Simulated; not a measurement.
## Single-point calculation, with input and output: ThTe

The run: single-point calculation of ThTe (2 atoms in the cell). Method and program: DFT PBEsol, scalar-relativistic, plane waves, PAW, no spin polarisation.

Figures and captions count atoms from 1; the log counts them from 0 in places.

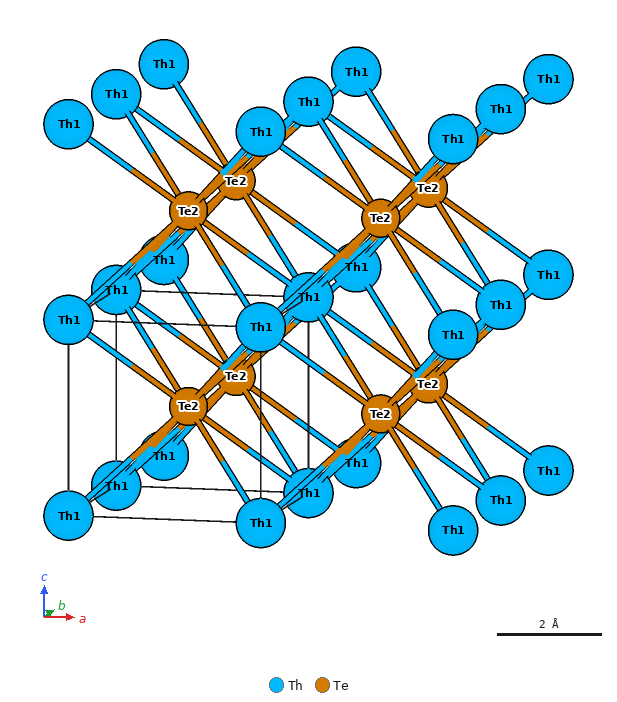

Figure 1. The input geometry (ball-and-stick view of the cell of the calculation, repeated 2 × 2 × 2, seen slightly off an axis; atoms are numbered from 1 in the order of the input). Near neighbours in the crystal (not all of them lie inside the picture): Th has 8 Te at 3.31 Å; Te has 8 Th at 3.31 Å.

## The input
```yaml
crystal:
  lattice:
    - [3.8270006763, 0.0, 0.0]
    - [0.0, 3.8270006763, 0.0]
    - [0.0, 0.0, 3.8270006763]
  atoms:
    - { symbol: Th, position: [0.0, 0.0, 0.0] }
    - { symbol: Te, position: [0.5, 0.5, 0.5] }
basis:
  ecutwfc: 420
  ecutrho_ratio: 4
kpoints:
  mp_grid: { grid: [10, 10, 10] }
hamiltonian:
  xc: pbesol
scf:
  occupations: { method: gaussian, width: 0.05 }
output:
  forces: true
  stress: true
  eigenvalues: true
```

Command:
```bash
dft run input.yaml --threads 4 --pin off --max-ram 9216MiB --backend cpu --events-out ev --progress --plain --runs-dir out
```

## Log
```
Engine: dft, aarch64-unknown-linux-gnu
Pseudopotentials: kind: paw
Pseudopotential: Th, paw, valence charge 12, recommended cutoff 420 eV (normal), Th.paw
Pseudopotential: Te, paw, valence charge 16, recommended cutoff 420 eV (normal), Te.paw
Functional definition: PBEsol
  exchange = pbesol_x
  correlation = pbesol_c
Crystal: 2 atoms, lattice volume = 56.050 Å³
Basis set: ecut = 420 eV, 1045 PW (Γ), exchange–correlation on 54×54×54 points (8 copies of the dense FFT grid, shifted against one another)
Bands: 18, of which v1, the nominal top of the filled ones, is band 14 counted from 1 (13 counted from 0)
Symmetry: 48 space group operations
Space group: Pm-3m (ITA 221), of the structure as read, at distance tolerance 3.8e-5 Å
k-points: 56 of 1000
Non-local potential: Th, projectors of the file, l = 0: 3, l = 1: 2, l = 2: 2, l = 3: 3
Non-local potential: Te, projectors of the file, l = 0: 2, l = 1: 2, l = 2: 2, l = 3: 2
PAW form: soft (Blöchl's): semilocal exchange-correlation on the pseudo side does not see the compensation charge
PAW frozen core: Th, regenerated for the run's functional, and the local potential with it (the file was generated under x = pbe(κ = 0.804, μ = 0.2195149727645171), c = pbe(β = 0.06672455060314922))
PAW frozen core: Te, regenerated for the run's functional, and the local potential with it (the file was generated under x = pbe(κ = 0.804, μ = 0.2195149727645171), c = pbe(β = 0.06672455060314922))
PAW one-centre angular grid: Th, 590 points (default); XC on 64 Gauss nodes
PAW one-centre angular grid: Te, 590 points (default); XC on 64 Gauss nodes
Initial density: superposition of atomic densities (neutral atoms: chi_scale 0, normalization atom), corrected by the library's trained network
Initial wavefunctions: pseudopotential atomic-orbital guess
Functional: x = pbesol(κ = 0.804, μ = 0.12345679012345678), c = pbesol(β = 0.046)
SCF iter   1: F=—  HF=-19959.951601 eV  |F-HF|=—  |Δ(HF+E_count)|=         —  Δρ=5.91e-3  dr2=1.86e-2  ethr=1.77e-3  ⟨swp⟩=5.6  Hψ=4641  notcnv=0
preconditioner: auto → Resta (q_TF=auto, 2.430 Å⁻¹)  ε∞=4.3  [insulator: Δε(μ)=0.093 eV  Ē_g=11.003 eV  σ=0.050 eV  W_gap=0.58  n_scr=18 (ndim 8)  ℏωp=19.8 eV  f_vac=0.000  D(μ)=0.75/eV (n_scr^D=0)  ε∞_Penn≈4.3]
SCF iter   2: F=—  HF=-19959.946666 eV  |F-HF|=—  |Δ(HF+E_count)|=   4.93e-3  Δρ=3.27e-3  dr2=5.45e-3  ethr=6.64e-5  ⟨swp⟩=2.6  Hψ=2309  notcnv=0  defer=7
SCF iter   3: F=—  HF=-19959.945314 eV  |F-HF|=—  |Δ(HF+E_count)|=   1.35e-3  Δρ=4.20e-4  dr2=9.24e-5  ethr=1.95e-5  ⟨swp⟩=2.7  Hψ=1881  notcnv=0  defer=7
SCF iter   4: F=—  HF=-19959.945316 eV  |F-HF|=—  |Δ(HF+E_count)|=   1.33e-6  Δρ=8.52e-5  dr2=2.40e-6  ethr=3.30e-7  ⟨swp⟩=2.0  Hψ=1682  notcnv=0  defer=7
SCF iter   5: F=—  HF=-19959.945313 eV  |F-HF|=—  |Δ(HF+E_count)|=   2.32e-6  Δρ=2.63e-5  dr2=4.25e-7  ethr=8.56e-9  ⟨swp⟩=2.0  Hψ=1785  notcnv=0  defer=7
SCF iter   6: F=-19959.945313 eV  HF=-19959.945313 eV  |F-HF|=5.18e-9  |Δ(HF+E_count)|=   6.17e-8  Δρ=6.68e-6  dr2=1.85e-8  ethr=3.57e-10  ⟨swp⟩=6.7  Hψ=4747  notcnv=0
SCF 1 converged in 6 iterations: F = -19959.945313 eV  dr2 = 1.85e-8
  greatest PAW one-centre occupation: 0.998 electrons in one spin orbital (limit 2), on the Te atom at site 1 (counted from 0), in its partial waves of l = 2
```

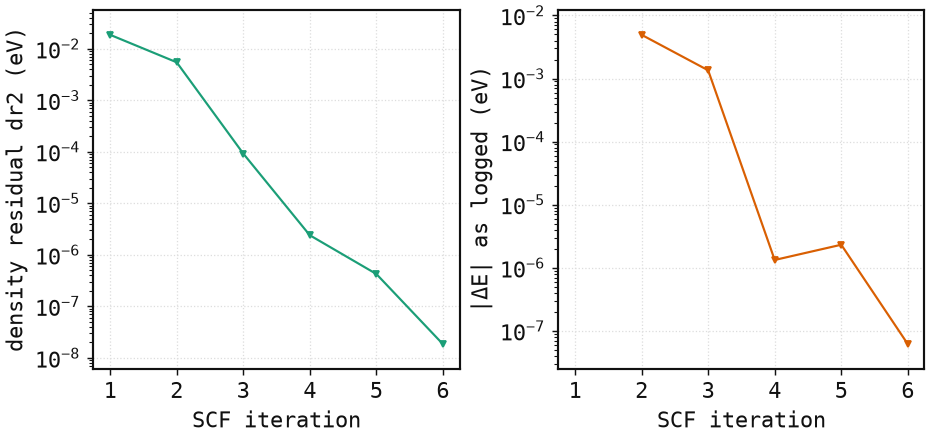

Figure 2. Convergence of the self-consistent field: density residual dr2 and size of the energy change against the SCF iteration. The residual falls at every step.

```
SCF converged after 6 iterations
Free energy (F): -19959.945313 eV
Harris-Foulkes:  -19959.945313 eV  (|F-HF|=5.18e-9)
Internal energy: -19959.944423 eV  (E = F + TS)
E sigma→0 (E₀):  -19959.944868 eV
Entropy (-TS):   -0.000890 eV (-0.445 meV/atom)
Fermi energy:    15.575082 eV
--- Per-component energies (eV) ---
  E_band       = -177.075080
  E_kinetic    = 408.226231
  E_local      = -1347.298518  (includes V_loc(G=0)·N_el)
  E_nonlocal   = -148.557868
  E_hartree    = 811.973941
  E_xc         = -511.189699
  E_vxc        = -284.605476  (∫ρ·V_xc dr)
  E_paw        = -16459.120864  (= ΣΔE_a)
  E_vpaw       = -428.783685  (= ΣTr[D̂ρ^β])
  E_aug_tail   = -0.000186  (compensation charges beyond the density's cutoff)
  E_ewald      = -2714.489603
  E_core_change = 0.512144  (= ΣΔE_core)
  E_smearing   = -0.000890  (= −TS)
  E_closure    = -0.000000  (closes the sum)
  Σ components = -19959.945313   (vs F -19959.945313, Δ=0.00e0)
--- Forces (eV/Å), atoms counted from 1 ---
  atom   1  Th     0.00000000    -0.00000000    -0.00000000
  atom   2  Te    -0.00000000    -0.00000000    -0.00000000
  max |Σ_I F_I| component: 2.96e-30 eV/Å
--- Stress (GPa, compression-positive) ---
       -2.096478       0.000000       0.000000
       -0.000000      -2.096478       0.000000
        0.000000       0.000000      -2.096478
  P = ⅓ Tr σ = -2.0965 GPa (-20.965 kbar)
--- Band table (eV; the first three rows and the last of 56) ---
  k-point 0: bands = ["-24.5751", "-21.9102", "-21.9102", "-21.9102", "-21.9057", "-21.9057", "-2.1999", "-2.1999", "-2.1999", "2.3804", "13.4458", "13.4458", "13.5543", "13.5543", "13.5543", "16.8822", "16.8822", "16.8822"]
  k-point 1: bands = ["-24.5718", "-21.9105", "-21.9105", "-21.9102", "-21.9057", "-21.9050", "-2.3162", "-2.1894", "-2.1894", "2.5313", "12.5727", "13.4652", "13.4652", "13.5079", "14.0901", "16.8134", "16.8667", "16.8667"]
  k-point 2: bands = ["-24.5630", "-21.9110", "-21.9110", "-21.9102", "-21.9057", "-21.9031", "-2.5953", "-2.1618", "-2.1618", "2.9210", "11.3382", "13.2311", "13.2311", "13.6876", "14.8624", "16.6107", "16.8493", "16.8493"]
  k-point 55: bands = ["-24.4741", "-21.9147", "-21.9147", "-21.9147", "-21.8940", "-21.8940", "-2.7264", "-2.7264", "-2.7264", "4.3369", "9.6547", "9.6547", "9.6547", "17.0055", "17.0055", "17.0055", "17.5939", "17.5939"]
```

## Summary

| quantity | value |
| --- | --- |
| outcome | converged |
| space group (tolerance 0.01 Å) | Pm-3m (221) |
| electrons treated | 28 |
| free energy | −19959.9453 eV |
| Fermi energy | 15.575 eV |
| gap on the k-point mesh | none (metallic) |
| pressure | −2.10 GPa |
| largest force (length of the vector) | under 0.001 eV/Å |
| hardware | 4 threads of Arm Neoverse V2, 24 GiB of memory available, shared host |
| wall time | 1 s (CPU time 3.3 s) |
| peak memory | 0.39 GiB |

## Notes

Spin–orbit coupling is left out, which matters for Th.
